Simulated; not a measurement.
## 1T-PtSe2 under 1T-SnS2, AA': gap against applied field, fitted and tested on a withheld row

System: 1T-PtSe2 under 1T-SnS2, AA', 2 Se, 1 Pt, 2 S and 1 Sn in the cell. Cell as run: a = 3.698, b = 3.698, c = 26.382 Å, angles 90.0, 90.0, 120.0°, 6 atoms. From the study “Stack of 1T-PtSe2 under 1T-SnS2, upper layer turned by 180° in a perpendicular field”.

Method: plane-wave DFT, PBE-D3(BJ), built-in PAW; response to a field along the normal, atoms held. The program's warnings: xc potential rough in thin density. Semilocal functionals give gaps that are too small, and excitons are not included. Spin-orbit coupling is left out, which matters for the bands of elements this heavy.

The smaller of the gaps on the path and on the k-mesh, counted as 0 under 0.03 eV.

Results; the value marked ? is withheld:

```
applied field (V/Å)  gap (eV)
               -0.4    0.0760
               -0.3    0.1001
               -0.2    0.1298
               -0.1    0.1666
              -0.05    0.1878
                  0    0.2107
               0.05    0.2348
                0.1    0.2600
                0.2    0.3121
                0.3         ?
                0.4    0.4187
```

**Question.** Choose a law, fit it, and give the withheld gap (applied field = 0.3 V/Å).

**Law.** A field shifts band edges to first order where they sit on different layers and to second order through mixing, so the gap is fitted as a parabola in the field. In symbols, E_g = c0 + c1 F + c2 F², with gap in eV.

**Fit.** Least squares on 10 rows gives c0 = 0.211045, c1 = 0.43621 and c2 = 0.227213.

```csv
applied field (V/Å),computed,fit,computed − fit
-0.4,0.0760,0.07292,0.00308
-0.3,0.1001,0.10063,-0.00053
-0.2,0.1298,0.13289,-0.00309
-0.1,0.1666,0.16970,-0.00310
-0.05,0.1878,0.18980,-0.00200
0,0.2107,0.21105,-0.00035
0.05,0.2348,0.23342,0.00138
0.1,0.2600,0.25694,0.00306
0.2,0.3121,0.30738,0.00472
0.4,0.4187,0.42188,-0.00318
```

The linear term is 0.436 eV per V/Å and the quadratic one 0.227 eV per (V/Å)².

**Prediction.** At applied field = 0.3 V/Å the law predicts 0.36236 eV. The computed value is 0.3652 eV, 0.00284 above the prediction (0.8 % of it). The row lies between fitted rows, so this is an interpolation. The miss is about equal to the rms residual of the fit, 0.00277.

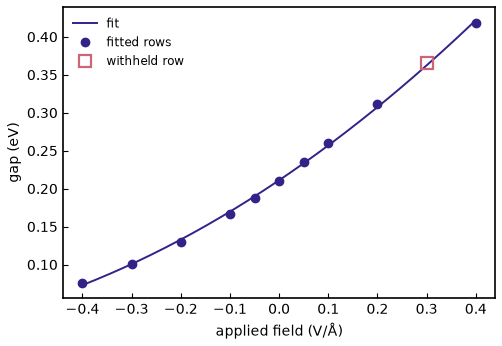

The rows, the fitted law and the withheld row.

Wall times in the study that this comes from, which may hold more runs than are used here (PBE-D3(BJ), SnPtSe2S2, 6 atoms, k-mesh 12×12×1, cutoff 420 eV), all on 4 threads of Arm Neoverse V1, shared host:

| run | runs | wall time |
| --- | --- | --- |
| SCF, bands and DOS | 1 | 21 s |
| SCF and bands | 10 | 21 to 23 s each |

[Logs are printed without paths, hosts, clocks, repeated set-up lines and the standing remarks that a program may print on its own settings, such as how far it seeks lower states.]

[Hosts, paths, dates, database ids (printed as entryN), source tags and the programs' standing remarks are cut or masked in the printed files.]

[Maps of the electrostatic potential energy from the program leave out the sawtooth potential of an applied field or a dipole correction, so their vacuum need not be flat; planar profiles and work functions include it.]
